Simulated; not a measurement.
**Geometry relaxation of K$_{2}$PdSi$_{3}$ (part 1 of 3)**

K$_{2}$PdSi$_{3}$ (P6/mmm, 12 atoms in the cell), computed with DFT with r2SCAN, PAW plane waves, no spin polarisation.

The structure is a generated one, with these elements put on the sites of a known structure type; it need not be a known phase. Figures and captions count atoms from 1; the log counts them from 0 in places.

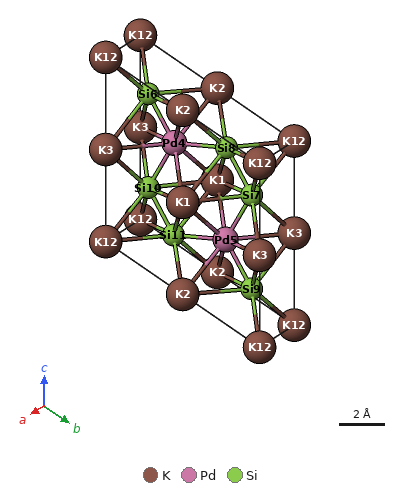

Fig. 1: The starting structure (ball-and-stick view of the reduced cell, seen slightly off an axis; atoms are numbered from 1 in the order of the input).

## Input file
```yaml
crystal:
  lattice:
    - [4.21679291, 7.30369768, 0.0]
    - [-4.21679291, 7.30369768, 0.0]
    - [0.0, 0.0, 4.41894421]
  atoms:
    - { symbol: K, position: [0.5, 0.5, 0.0] }
    - { symbol: K, position: [0.5, 0.0, 0.0] }
    - { symbol: K, position: [0.0, 0.5, 0.0] }
    - { symbol: Pd, position: [0.3333, 0.3334, 0.5] }
    - { symbol: Pd, position: [0.6666, 0.6667, 0.5] }
    - { symbol: Si, position: [0.16376, 0.16376, 0.5] }
    - { symbol: Si, position: [0.83624, 0.32752, 0.5] }
    - { symbol: Si, position: [0.67248, 0.16376, 0.5] }
    - { symbol: Si, position: [0.83624, 0.83624, 0.5] }
    - { symbol: Si, position: [0.16376, 0.67248, 0.5] }
    - { symbol: Si, position: [0.32752, 0.83624, 0.5] }
    - { symbol: K, position: [0.0, 0.0, 0.0] }
  symmetry: { tolerance: 0.0003 }
kpoints:
  mp_grid: { grid: [5, 5, 8], shift: [0, 0, 0] }
magnetization:
  spin_polarized: false
scf:
  occupations: { method: fermi_dirac }
  lower_state_search: "off"
hamiltonian:
  pseudopotentials: { kind: paw }
  xc: r2scan
basis:
  ecutwfc: 500
  fft_grid_basis: typed
relax:
  max_steps: 80
  cell: { p_target: 0.0 }
  f_tol: 0.03
output:
  forces: true
  stress: true
  eigenvalues: true
  bader: true
  populations: true
  elf: true
  write_potential: true
  volumetric_format: npy
  dos:
    e_range: [-12, 8]
    de: 0.05
    projected: { site_lists: { K: [K], Pd: [Pd], Si: [Si] } }
checkpoint:
  read: saved_state
```

Hardware: 2 threads of Arm Neoverse V1, 24 GiB of memory available, shared host.

Command:
```bash
dft run input.yaml --threads 2 --pin off --max-ram 3584MiB --backend cpu --events-out ev --progress --plain --runs-dir out
```

## Output
```
Warning: the atoms were moved onto the symmetric positions of the space group found under crystal.symmetry.tolerance 3.0e-4 (fractional; no operation is sought that the atoms, as they stand in a round, miss by more than twice it, and no atom is moved by as much as it), and the run uses the moved positions. Before a round's move an operation carried an atom to 7.73e-4 Å from where it should land, the largest such distance. Atom 3 (counting from 0) moved farthest, by 4.87e-4 Å; the longest move in fractions of the cell, of whichever atom, is 0.24 of the tolerance, in 1 round. To run the atoms as typed, lower crystal.symmetry.tolerance until the operations that they miss are no longer found, or set crystal.symmetry.detect: false (a key that needs symmetry detection or time reversal refuses this as the deck is read). The positions used, in the order of the run's atom list: position: [0.49999999999999994, 0.49999999999999994, 0.0]; position: [0.49999999999999994, -1.9530885697789657e-17, 0.0]; position: [-5.4738657183361905e-17, 0.49999999999999994, 0.0]; position: [0.3333333333333333, 0.3333333333333333, 0.5]; position: [0.6666666666666666, 0.6666666666666666, 0.5]; position: [0.16375999999999993, 0.16376, 0.5]; position: [0.83624, 0.32752, 0.5]; position: [0.67248, 0.16376, 0.5]; position: [0.83624, 0.83624, 0.5]; position: [0.16375999999999993, 0.6724799999999999, 0.5]; position: [0.3275199999999999, 0.83624, 0.5]; position: [-7.324293894907935e-17, -2.5698979619695472e-17, 0.0]; The lattice was moved too: crystal.lattice misses the space group found at crystal.symmetry.tolerance 3.0e-4 in a digit that the deck types, which is why this is a warning: making the lattice exact moves one of its numbers by a whole unit of that number's last typed decimal, or more. The operation that it misses by the most changes a squared length by the fraction 4.47e-7. The run uses the lattice that is a stretch of the typed one, with no rotation, onto the one that keeps every operation to a double's rounding (on a very oblique basis the stretch itself rounds by more); the deck's lattice vector that moved farthest moved by 1.09e-6 Å. To run the lattice as typed, set crystal.symmetry.tolerance under 4.47e-7, the least fraction by which an operation that the lattice misses changes a squared length (the same key also sets how far an atom may lie from its image, so lowering it can lose operations that the atoms keep only within it), or set crystal.symmetry.detect: false, as for the atoms. crystal.lattice made exact, in Å and degrees: [[4.216792365813857, 7.303698622558169, 0.0], [-4.216792365813857, 7.303698622558169, 0.0], [0.0, 0.0, 4.41894421]]. Pasted over the deck's crystal.lattice, beside positions in fractional coordinates, it runs the same cell (given as lengths and angles, that cell in the form's own orientation, a rigid turn of the misfit's size from the one run here, for which a checkpoint.post_process_only pass over this run's state can be refused: where this run relaxes nothing, give such a pass this deck's own crystal.lattice, as typed; behind a relaxation, as crystal.lattice, the state's own cell, identity.cell in its checkpoint.json), and a matrix so pasted ends this notice, except on a very skew basis of the lattice, where the rounding of the pasted numbers themselves can read as a misfit: the cell is then moved again, and that move is told again. The lattice as run is in this notice's lattice.as_run_ang field (Run.prep()["deck_notices"] in Python, the deck_notice line of an events file, deck_notices of dft run --dry-run=json, or deck_notices in record.json in the deck's checkpoint.write directory).
Engine: dft, aarch64-unknown-linux-gnu
Pseudopotentials: kind: paw
Pseudopotential: K, paw, valence charge 9, recommended cutoff 500 eV (meta_gga), K.paw
Pseudopotential: Pd, paw, valence charge 18, recommended cutoff 500 eV (meta_gga), Pd.paw
Pseudopotential: Si, paw, valence charge 4, recommended cutoff 500 eV (meta_gga), Si.paw
Functional definition: r2SCAN
  parameter k0 = 0.174
  parameter k1 = 0.065
  parameter a1 = 4.9479
  exchange = r2scan_x(k0 = k0, k1 = k1, a1 = a1)
  correlation = r2scan_c
Crystal: 12 atoms, lattice volume = 272.191 Å³
Basis set: ecut = 500 eV, 6929 PW (Γ), exchange–correlation on 256×256×144 points (64 copies of the dense FFT grid, shifted against one another)
Bands: 60, of which v1, the nominal top of the filled ones, is band 48 counted from 1 (47 counted from 0)
Symmetry: 24 space group operations
Space group: P6/mmm (ITA 191), of the structure as read, at distance tolerance 1.9e-3 Å
k-points: 25 of 200
Non-local potential: K, projectors of the file, l = 0: 3, l = 1: 2, l = 2: 2
Non-local potential: Pd, projectors of the file, l = 0: 2, l = 1: 2, l = 2: 2, l = 3: 1
Non-local potential: Si, projectors of the file, l = 0: 2, l = 1: 2, l = 2: 2
PAW form: soft (Blöchl's): semilocal exchange-correlation on the pseudo side does not see the compensation charge
PAW frozen core: K, regenerated for the run's functional (the file was generated under x = pbe(κ = 0.804, μ = 0.2195149727645171), c = pbe(β = 0.06672455060314922))
PAW frozen core: Pd, regenerated for the run's functional (the file was generated under x = pbe(κ = 0.804, μ = 0.2195149727645171), c = pbe(β = 0.06672455060314922))
PAW frozen core: Si, regenerated for the run's functional (the file was generated under x = pbe(κ = 0.804, μ = 0.2195149727645171), c = pbe(β = 0.06672455060314922))
PAW one-centre angular grid: K, 302 points (default); XC on 160 Gauss nodes
PAW one-centre angular grid: Pd, 590 points (default); XC on 160 Gauss nodes
PAW one-centre angular grid: Si, 302 points (default); XC on 160 Gauss nodes
Initial density: read from a saved state, or passed on in memory by an earlier SCF of this step, an earlier step, the calling program or the single point that the run made first
Initial wavefunctions: pseudopotential atomic-orbital guess
Functional: x = r2scan, c = r2scan; τ floored in thin density (d = 2e-4 eV/Å³)
iter 1 solved again at ethr=1.73e-6 eV; its pass at ethr=3.10e-3 eV (dr2=1.66e-3 eV) is discarded
SCF iter   1: F=-23975.714821 eV  HF=-23975.710775 eV  |F-HF|=4.05e-3  |Δ(HF+E_count)|=         —  Δρ=9.06e-4  dr2=1.37e-3  dr2_τ=7.25e-4  ethr=1.73e-6  ⟨swp⟩=3.0  Hψ=10530  notcnv=0
preconditioner: auto → Kerker (q_TF=auto, 2.293 Å⁻¹)  [metal: Δε(μ)=0.022 eV  Ē_g=9.986 eV  σ=0.100 eV  W_gap=0.06  n_scr=68 (ndim 8)  ℏωp=19.1 eV  f_vac=0.000  D(μ)=6.09/eV (n_scr^D=32)]
SCF iter   2: F=-23975.715513 eV  HF=-23975.715246 eV  |F-HF|=2.67e-4  |Δ(HF+E_count)|=   4.47e-3  Δρ=4.99e-4  dr2=4.51e-4  dr2_τ=1.01e-4  ethr=1.43e-6  ⟨swp⟩=2.1  Hψ=2580  notcnv=0
SCF iter   3: F=-23975.715572 eV  HF=-23975.715617 eV  |F-HF|=4.49e-5  |Δ(HF+E_count)|=   3.70e-4  Δρ=2.34e-4  dr2=1.83e-4  dr2_τ=1.83e-5  ethr=4.70e-7  ⟨swp⟩=2.0  Hψ=2063  notcnv=0
SCF iter   4: F=-23975.715652 eV  HF=-23975.715647 eV  |F-HF|=4.24e-6  |Δ(HF+E_count)|=   3.08e-5  Δρ=6.51e-5  dr2=1.11e-5  dr2_τ=1.32e-6  ethr=1.90e-7  ⟨swp⟩=3.0  Hψ=2794  notcnv=0
SCF iter   5: F=-23975.715846 eV  HF=-23975.715846 eV  |F-HF|=1.82e-7  |Δ(HF+E_count)|=   1.99e-4  Δρ=1.55e-5  dr2=1.29e-6  dr2_τ=1.58e-7  ethr=1.16e-8  ⟨swp⟩=2.2  Hψ=2492  notcnv=0
SCF iter   6: F=-23975.715846 eV  HF=-23975.715846 eV  |F-HF|=6.51e-8  |Δ(HF+E_count)|=   2.61e-7  Δρ=5.48e-6  dr2=2.06e-7  dr2_τ=3.94e-9  ethr=1.35e-9  ⟨swp⟩=2.1  Hψ=2256  notcnv=0
SCF iter   7: F=-23975.715846 eV  HF=-23975.715846 eV  |F-HF|=1.52e-8  |Δ(HF+E_count)|=  7.93e-10  Δρ=1.91e-6  dr2=2.92e-8  dr2_τ=6.64e-10  ethr=1.04e-10  ⟨swp⟩=11.2  Hψ=9724  notcnv=0
SCF 1 converged in 7 iterations: F = -23975.715846 eV  dr2 = 2.92e-8
  greatest PAW one-centre occupation: 1.003 electrons in one spin orbital (limit 2), on the Pd atom at site 4 (counted from 0), in its partial waves of l = 0
relax step   1: F+E_penalty+E_count = -23975.71584617 eV  Δ(F+E_penalty+E_count) = +0.000e0 eV  max|allowed force component| = 3.697e-2 eV/Å  Δτ_max = 0.0000 Å  P = +2.188 GPa  Ω = 272.191 Å³  (7 SCF iters, dr2 threshold 1.00e-7 eV, accepted)
Crystal: 12 atoms, lattice volume = 281.060 Å³
Basis set: ecut = 500 eV, 7205 PW (Γ), exchange–correlation on 256×256×144 points (64 copies of the dense FFT grid, shifted against one another)
Initial density: handed on by an earlier stage of this run
Initial wavefunctions: those handed on with the density
iter 1 solved again at ethr=9.55e-5 eV; its pass at ethr=3.10e-3 eV (dr2=9.17e-2 eV) is discarded
SCF iter   1: F=-23976.406901 eV  HF=-23976.151351 eV  |F-HF|=2.56e-1  |Δ(HF+E_count)|=         —  Δρ=4.36e-3  dr2=9.35e-2  dr2_τ=2.08e-1  ethr=9.55e-5  ⟨swp⟩=2.1  Hψ=7677  notcnv=0
preconditioner: auto → Kerker (q_TF=auto, 2.281 Å⁻¹)  [metal: Δε(μ)=0.050 eV  Ē_g=10.051 eV  σ=0.100 eV  W_gap=0.12  n_scr=56 (ndim 8)  ℏωp=18.8 eV  f_vac=0.000  D(μ)=4.71/eV (n_scr^D=32)]
SCF iter   2: F=-23976.487327 eV  HF=-23976.497805 eV  |F-HF|=1.05e-2  |Δ(HF+E_count)|=   3.46e-1  Δρ=2.94e-3  dr2=1.80e-2  dr2_τ=3.90e-3  ethr=9.55e-5  ⟨swp⟩=2.1  Hψ=2979  notcnv=0
SCF iter   3: F=-23976.493775 eV  HF=-23976.495864 eV  |F-HF|=2.09e-3  |Δ(HF+E_count)|=   1.94e-3  Δρ=1.30e-3  dr2=5.38e-3  dr2_τ=1.72e-4  ethr=1.88e-5  ⟨swp⟩=2.0  Hψ=1912  notcnv=0
SCF iter   4: F=-23976.494980 eV  HF=-23976.495599 eV  |F-HF|=6.19e-4  |Δ(HF+E_count)|=   2.65e-4  Δρ=4.96e-4  dr2=8.76e-4  dr2_τ=3.67e-5  ethr=5.61e-6  ⟨swp⟩=2.0  Hψ=2745  notcnv=0
SCF iter   5: F=-23976.495732 eV  HF=-23976.495765 eV  |F-HF|=3.29e-5  |Δ(HF+E_count)|=   1.66e-4  Δρ=2.24e-4  dr2=1.20e-4  dr2_τ=6.49e-6  ethr=9.12e-7  ⟨swp⟩=2.0  Hψ=1766  notcnv=0
SCF iter   6: F=-23976.495767 eV  HF=-23976.495775 eV  |F-HF|=7.64e-6  |Δ(HF+E_count)|=   9.65e-6  Δρ=4.55e-5  dr2=1.44e-5  dr2_τ=2.14e-7  ethr=1.25e-7  ⟨swp⟩=2.8  Hψ=2711  notcnv=0
SCF iter   7: F=-23976.495773 eV  HF=-23976.495773 eV  |F-HF|=6.35e-7  |Δ(HF+E_count)|=   1.44e-6  Δρ=1.32e-5  dr2=1.28e-6  dr2_τ=3.73e-8  ethr=1.50e-8  ⟨swp⟩=2.0  Hψ=2172  notcnv=0
SCF iter   8: F=-23976.495773 eV  HF=-23976.495773 eV  |F-HF|=1.81e-7  |Δ(HF+E_count)|=   8.64e-8  Δρ=6.17e-6  dr2=2.90e-7  dr2_τ=1.32e-8  ethr=1.25e-9  ⟨swp⟩=12.1  Hψ=10725  notcnv=0
SCF 2 converged in 8 iterations: F = -23976.495773 eV  dr2 = 2.90e-7
[... from here on the iterations of each SCF are left out, up to the last one ...]
relax step   2: F+E_penalty+E_count = -23976.49577319 eV  Δ(F+E_penalty+E_count) = -7.799e-1 eV  max|allowed force component| = 3.620e-2 eV/Å  Δτ_max = 0.0036 Å  P = +1.186 GPa  Ω = 281.060 Å³  energy of the carried Pulay correction = -2.117e-3 eV  (8 SCF iters, dr2 threshold 1.20e-6 eV, accepted)
Crystal: 12 atoms, lattice volume = 285.533 Å³
Basis set: ecut = 500 eV, 7265 PW (Γ), exchange–correlation on 256×256×144 points (64 copies of the dense FFT grid, shifted against one another)
preconditioner: auto → Kerker (q_TF=auto, 2.275 Å⁻¹)  [metal: Δε(μ)=0.033 eV  Ē_g=10.171 eV  σ=0.100 eV  W_gap=0.08  n_scr=56 (ndim 8)  ℏωp=18.6 eV  f_vac=0.000  D(μ)=4.25/eV (n_scr^D=26)]
SCF 3 converged in 8 iterations: F = -23977.094002 eV  dr2 = 1.48e-7
relax step   3: F+E_penalty+E_count = -23977.09400215 eV  Δ(F+E_penalty+E_count) = -5.982e-1 eV  max|allowed force component| = 4.164e-2 eV/Å  Δτ_max = 0.0077 Å  P = +1.447 GPa  Ω = 285.533 Å³  energy of the carried Pulay correction = -3.158e-3 eV  (8 SCF iters, dr2 threshold 1.20e-6 eV, accepted)
Crystal: 12 atoms, lattice volume = 294.138 Å³
Basis set: ecut = 500 eV, 7477 PW (Γ), exchange–correlation on 256×256×144 points (64 copies of the dense FFT grid, shifted against one another)
preconditioner: auto → Kerker (q_TF=auto, 2.264 Å⁻¹)  [metal: Δε(μ)=0.107 eV  Ē_g=10.245 eV  σ=0.100 eV  W_gap=0.25  n_scr=56 (ndim 8)  ℏωp=18.4 eV  f_vac=0.000  D(μ)=4.32/eV (n_scr^D=26)]
SCF 4 converged in 8 iterations: F = -23977.432757 eV  dr2 = 4.34e-7
relax step   4: F+E_penalty+E_count = -23977.43275719 eV  Δ(F+E_penalty+E_count) = -3.388e-1 eV  max|allowed force component| = 3.825e-2 eV/Å  Δτ_max = 0.0065 Å  P = +0.877 GPa  Ω = 294.138 Å³  energy of the carried Pulay correction = -5.117e-3 eV  (8 SCF iters, dr2 threshold 1.20e-6 eV, accepted)
Crystal: 12 atoms, lattice volume = 303.314 Å³
Basis set: ecut = 500 eV, 7729 PW (Γ), exchange–correlation on 256×256×144 points (64 copies of the dense FFT grid, shifted against one another)
preconditioner: auto → Kerker (q_TF=auto, 2.252 Å⁻¹)  [metal: Δε(μ)=0.061 eV  Ē_g=10.291 eV  σ=0.100 eV  W_gap=0.15  n_scr=56 (ndim 8)  ℏωp=18.1 eV  f_vac=0.000  D(μ)=4.63/eV (n_scr^D=26)]
SCF 5 converged in 8 iterations: F = -23977.571730 eV  dr2 = 3.79e-7
relax step   5: F+E_penalty+E_count = -23977.57172958 eV  Δ(F+E_penalty+E_count) = -1.390e-1 eV  max|allowed force component| = 7.123e-3 eV/Å  Δτ_max = 0.0089 Å  P = +0.339 GPa  Ω = 303.314 Å³  energy of the carried Pulay correction = -7.141e-3 eV  (8 SCF iters, dr2 threshold 1.20e-6 eV, accepted)
Crystal: 12 atoms, lattice volume = 306.993 Å³
Basis set: ecut = 500 eV, 7813 PW (Γ), exchange–correlation on 256×256×144 points (64 copies of the dense FFT grid, shifted against one another)
preconditioner: auto → Kerker (q_TF=auto, 2.248 Å⁻¹)  [metal: Δε(μ)=0.047 eV  Ē_g=10.284 eV  σ=0.100 eV  W_gap=0.12  n_scr=56 (ndim 8)  ℏωp=18.0 eV  f_vac=0.005  D(μ)=4.92/eV (n_scr^D=26)]
SCF 6 converged in 7 iterations: F = -23977.578095 eV  dr2 = 3.20e-7
relax step   6: F+E_penalty+E_count = -23977.57809466 eV  Δ(F+E_penalty+E_count) = -6.365e-3 eV  max|allowed force component| = 1.985e-2 eV/Å  Δτ_max = 0.0008 Å  P = -0.035 GPa  Ω = 306.993 Å³  energy of the carried Pulay correction = -7.934e-3 eV  (7 SCF iters, dr2 threshold 1.11e-6 eV, accepted)
```

The run behind this (12 atoms in its input) took 7.7 min of wall time on 2 threads of Arm Neoverse V1. The machine was shared with other jobs. The program was a development build.
